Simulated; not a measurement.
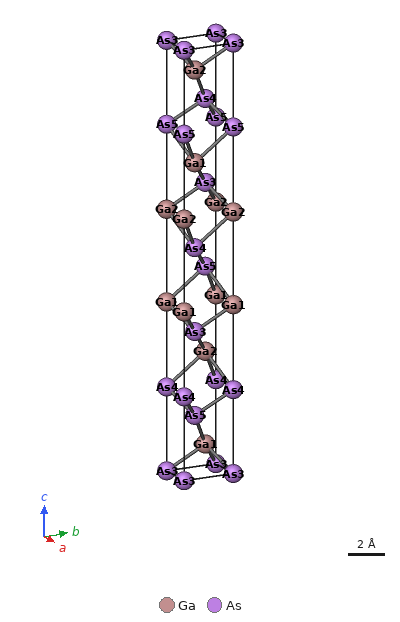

Figure 1. The structure as given in the input (ball-and-stick view of the cell 3 times as large as that of the calculation, set on its symmetry axes, seen slightly off an axis; atoms are numbered from 1 in the order of the input).

## Single-point calculation, with input and output: Ga$_{2}$As$_{3}$

Ga$_{2}$As$_{3}$ (R-3m, 5 atoms in the cell), computed with DFT, PBE, plane waves, PAW, no spin polarisation.

The structure was made by swapping elements on the sites of another compound; it need not be a known phase. Figures and captions count atoms from 1; the log counts them from 0 in places.

Log:
```
basis.fft_grid_basis auto: the FFT boxes are laid along the combinations [[1, 0, -1], [0, 1, -1], [0, 0, 1]] of the cell's own vectors, 3.853, 3.853 and 8.377 Å long. The dense box has 27×27×60 points. Along the cell's own vectors, as sized, it would have 60×60×60, 4.94 times as many. Of the 12 symmetry operations that the crystal satisfies within crystal.symmetry.tolerance (time reversal apart; of a slab, those that keep its plane) the dense box along the cell's own vectors carries 12, and the one as laid loses 8 of those. basis.fft_grid_basis: typed keeps the cell's own vectors: state it where this run's energies or levels are differenced outside the engine with another run's, or held beside a run that keeps those vectors.
Engine: dft, x86_64-unknown-linux-gnu
Pseudopotentials: kind: paw
Pseudopotential: Ga, paw, valence charge 13, recommended cutoff 420 eV (normal), Ga.paw
Pseudopotential: As, paw, valence charge 15, recommended cutoff 420 eV (normal), As.paw
Functional definition: PBE
  parameter kappa = 0.804
  parameter beta = 0.06672455060314922
  exchange = pbe_x(kappa = kappa, mu = beta*pi^2/3)
  correlation = pbe_c(beta = beta)
Crystal: 5 atoms, lattice volume = 103.822 Å³
Basis set: ecut = 420 eV, 2019 PW (Γ), FFT grids on a1−a3, a2−a3, a3, exchange–correlation on 54×54×120 points (8 copies of the dense FFT grid, shifted against one another)
Bands: 43, of which v1, the nominal top of the filled ones, is band 36 counted from 1 (35 counted from 0)
Symmetry: 12 space group operations
Space group: R-3m (ITA 166), of the structure as read, at distance tolerance 4.7e-5 Å
k-points: 189 of 1728
Non-local potential: Ga, projectors of the file, l = 0: 2, l = 1: 2, l = 2: 3, l = 3: 1
Non-local potential: As, projectors of the file, l = 0: 2, l = 1: 2, l = 2: 3, l = 3: 1
PAW form: soft (Blöchl's): semilocal exchange-correlation on the pseudo side does not see the compensation charge
PAW one-centre angular grid: Ga, 590 points (default); XC on 64 Gauss nodes
PAW one-centre angular grid: As, 590 points (default); XC on 64 Gauss nodes
Initial density: superposition of atomic densities (neutral atoms: chi_scale 0, normalization atom), corrected by the library's trained network
Initial wavefunctions: pseudopotential atomic-orbital guess
Functional: x = pbe(κ = 0.804, μ = 0.2195149727645171), c = pbe(β = 0.06672455060314922)
SCF iter   1: F=—  HF=-22134.586814 eV  |F-HF|=—  |Δ(HF+E_count)|=         —  Δρ=2.05e-3  dr2=1.75e-2  ethr=1.77e-3  ⟨swp⟩=6.0  Hψ=29604  notcnv=0
preconditioner: auto → Kerker (q_TF=auto, 2.561 Å⁻¹)  [metal: Δε(μ)=0.009 eV  Ē_g=13.489 eV  σ=0.100 eV  W_gap=0.05  n_scr=30 (ndim 8)  ℏωp=23.3 eV  f_vac=0.001  D(μ)=1.48/eV (n_scr^D=4)]
SCF iter   2: F=—  HF=-22134.583868 eV  |F-HF|=—  |Δ(HF+E_count)|=   2.95e-3  Δρ=1.41e-3  dr2=8.47e-3  ethr=2.47e-5  ⟨swp⟩=1.0  Hψ=9660  notcnv=0  defer=1
SCF iter   3: F=—  HF=-22134.583347 eV  |F-HF|=—  |Δ(HF+E_count)|=   5.21e-4  Δρ=1.00e-3  dr2=1.84e-3  ethr=1.19e-5  ⟨swp⟩=2.0  Hψ=11578  notcnv=0  defer=1
SCF iter   4: F=—  HF=-22134.582445 eV  |F-HF|=—  |Δ(HF+E_count)|=   9.02e-4  Δρ=4.45e-4  dr2=3.64e-4  ethr=2.59e-6  ⟨swp⟩=2.0  Hψ=11831  notcnv=0  defer=1
SCF iter   5: F=—  HF=-22134.582414 eV  |F-HF|=—  |Δ(HF+E_count)|=   3.05e-5  Δρ=1.38e-4  dr2=5.63e-5  ethr=5.12e-7  ⟨swp⟩=2.0  Hψ=14411  notcnv=0  defer=1
SCF iter   6: F=—  HF=-22134.582392 eV  |F-HF|=—  |Δ(HF+E_count)|=   2.24e-5  Δρ=1.08e-4  dr2=1.42e-5  ethr=7.92e-8  ⟨swp⟩=2.0  Hψ=14423  notcnv=0  defer=1
SCF iter   7: F=—  HF=-22134.582388 eV  |F-HF|=—  |Δ(HF+E_count)|=   3.75e-6  Δρ=4.98e-5  dr2=2.94e-6  ethr=2.00e-8  ⟨swp⟩=2.0  Hψ=11582  notcnv=0  defer=1
SCF iter   8: F=-22134.582388 eV  HF=-22134.582388 eV  |F-HF|=4.21e-8  |Δ(HF+E_count)|=   2.03e-7  Δρ=8.71e-6  dr2=9.77e-8  ethr=1.41e-10  ⟨swp⟩=7.1  Hψ=41251  notcnv=0
SCF 1 converged in 8 iterations: F = -22134.582388 eV  dr2 = 9.77e-8
  greatest PAW one-centre occupation: 0.999 electrons in one spin orbital (limit 2), on the As atom at site 4 (counted from 0), in its partial waves of l = 2
SCF converged after 8 iterations
Free energy (F): -22134.582388 eV
Harris-Foulkes:  -22134.582388 eV  (|F-HF|=4.21e-8)
Internal energy: -22134.574734 eV  (E = F + TS)
E sigma→0 (E₀):  -22134.578561 eV
Entropy (-TS):   -0.007655 eV (-1.531 meV/atom)
Fermi energy:    9.834254 eV
--- Per-component energies (eV) ---
  E_band       = -785.700927
  E_kinetic    = 536.415236
  E_local      = -8675.598003  (includes V_loc(G=0)·N_el)
  E_nonlocal   = -1166.014252
  E_hartree    = 4494.661420
  E_xc         = -375.643923
  E_vxc        = -353.037833  (∫ρ·V_xc dr)
  E_paw        = -9477.472210  (= ΣΔE_a)
  E_vpaw       = -116.801273  (= ΣTr[D̂ρ^β])
  E_aug_tail   = -0.000192  (compensation charges beyond the density's cutoff)
  E_ewald      = -7470.922809
  E_smearing   = -0.007655  (= −TS)
  E_closure    = 0.000000  (closes the sum)
  Σ components = -22134.582388   (vs F -22134.582388, Δ=0.00e0)
--- Forces (eV/Å), atoms counted from 1 ---
  atom   1  Ga     0.00000000    -0.00000000    -0.00056000
  atom   2  Ga     0.00000000     0.00000000     0.00056000
  atom   3  As     0.00000000     0.00000000     0.00000000
  atom   4  As     0.00000000    -0.00000000    -0.00829469
  atom   5  As     0.00000000     0.00000000     0.00829469
  max |Σ_I F_I| component: 3.47e-18 eV/Å
--- Stress (GPa, compression-positive) ---
       -0.023799       0.000000      -0.000000
        0.000000      -0.023799      -0.000000
        0.000000      -0.000000      -0.022651
  P = ⅓ Tr σ = -0.0234 GPa (-0.234 kbar)
--- Band table (eV; the first three rows and the last of 189) ---
  k-point 0: bands = ["-26.2425", "-26.2425", "-26.2140", "-26.2140", "-26.1899", "-26.1691", "-26.1691", "-26.1561", "-26.1385", "-26.1385", "-25.4502", "-25.4502", "-25.4498", "-25.4308", "-25.4308", "-4.9202", "-4.9202", "-4.8944", "-4.8944", "-4.8892", "-4.8852", "-4.8820", "-4.8820", "-4.8547", "-4.8547", "-4.0430", "-2.4218", "0.2170", "4.6397", "5.9427", "8.2877", "8.2877", "9.5791", "9.5791", "9.9233", "11.1521", "11.1521", "11.1642", "12.9295", "13.0159", "13.0159", "13.5550", "16.5363"]
  k-point 1: bands = ["-26.2424", "-26.2412", "-26.2136", "-26.2130", "-26.1898", "-26.1697", "-26.1690", "-26.1567", "-26.1398", "-26.1386", "-25.4502", "-25.4502", "-25.4497", "-25.4308", "-25.4307", "-4.9290", "-4.9190", "-4.8974", "-4.8939", "-4.8878", "-4.8832", "-4.8808", "-4.8806", "-4.8574", "-4.8542", "-3.9634", "-2.3407", "0.2709", "4.5266", "5.9466", "7.7370", "8.0949", "8.8582", "9.4443", "10.2102", "10.6832", "11.1806", "11.8798", "12.1586", "13.4308", "13.6031", "14.5567", "15.8053"]
  k-point 2: bands = ["-26.2423", "-26.2373", "-26.2126", "-26.2103", "-26.1892", "-26.1716", "-26.1689", "-26.1587", "-26.1433", "-26.1389", "-25.4504", "-25.4502", "-25.4495", "-25.4308", "-25.4303", "-4.9519", "-4.9166", "-4.9036", "-4.8924", "-4.8883", "-4.8795", "-4.8762", "-4.8761", "-4.8616", "-4.8528", "-3.7271", "-2.1052", "0.4067", "4.1462", "5.8199", "7.0895", "7.6901", "7.9013", "9.0329", "9.1027", "10.8028", "11.3939", "11.7161", "13.0986", "14.1814", "14.2654", "14.4840", "15.3482"]
  k-point 188: bands = ["-26.2425", "-26.2425", "-26.2140", "-26.2140", "-26.1899", "-26.1691", "-26.1691", "-26.1561", "-26.1385", "-26.1385", "-25.4502", "-25.4502", "-25.4498", "-25.4308", "-25.4308", "-4.9203", "-4.9203", "-4.8946", "-4.8946", "-4.8939", "-4.8820", "-4.8820", "-4.8790", "-4.8545", "-4.8545", "-3.9650", "-2.6898", "0.9815", "3.0069", "7.8276", "8.2931", "8.2931", "9.1713", "9.5964", "9.5964", "10.9391", "10.9658", "10.9658", "12.9791", "13.7506", "13.7506", "14.0225", "15.3573"]
```

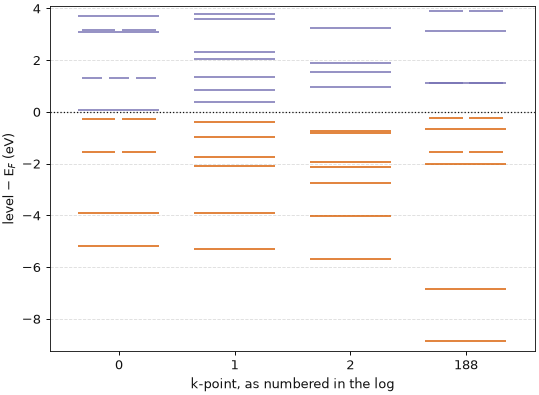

Figure 2. Kohn–Sham levels near the Fermi level (dotted) at the few k-points that the log prints; levels within 0.02 eV of each other stand side by side. The system is metallic on the full mesh.

This output came from the following input.

The input:
```yaml
crystal:
  lattice:
    - [1.926430111, 1.1122249432, 8.0758991478]
    - [-1.926430111, 1.1122249432, 8.0758991478]
    - [0.0, -2.2244498864, 8.0758991478]
  atoms:
    - { symbol: Ga, position: [0.392307435, 0.392307435, 0.392307435] }
    - { symbol: Ga, position: [0.607692565, 0.607692565, 0.607692565] }
    - { symbol: As, position: [0.0, 0.0, 0.0] }
    - { symbol: As, position: [0.1948338896, 0.1948338896, 0.1948338896] }
    - { symbol: As, position: [0.8051661104, 0.8051661104, 0.8051661104] }
kpoints:
  mp_grid: { grid: [12, 12, 12] }
hamiltonian:
  xc: pbe
scf:
  occupations: { method: gaussian, width: 0.1 }
output:
  forces: true
  eigenvalues: true
  stress: true
accuracy: medium
```

Launch command:
```bash
dft run input.yaml --threads 1 --pin off --max-ram 2560MiB --backend cpu --events-out ev --progress --plain --runs-dir out
```

Key numbers:

- outcome: converged
- space group (tolerance 0.01 Å): R-3m (166)
- electrons treated: 71
- free energy: −22134.5824 eV
- Fermi energy: 9.834 eV
- gap on the k-point mesh: none (metallic)
- pressure: −0.02 GPa
- largest force (length of the vector): 0.008 eV/Å
- hardware: 1 thread of Intel Xeon (Granite Rapids), 192 GiB of memory available, shared host
- wall time: 22 s
- peak memory: 0.82 GiB

Remarks:

Settings chosen away from the usual ones: accuracy set to medium; basis.ecutwfc removed.
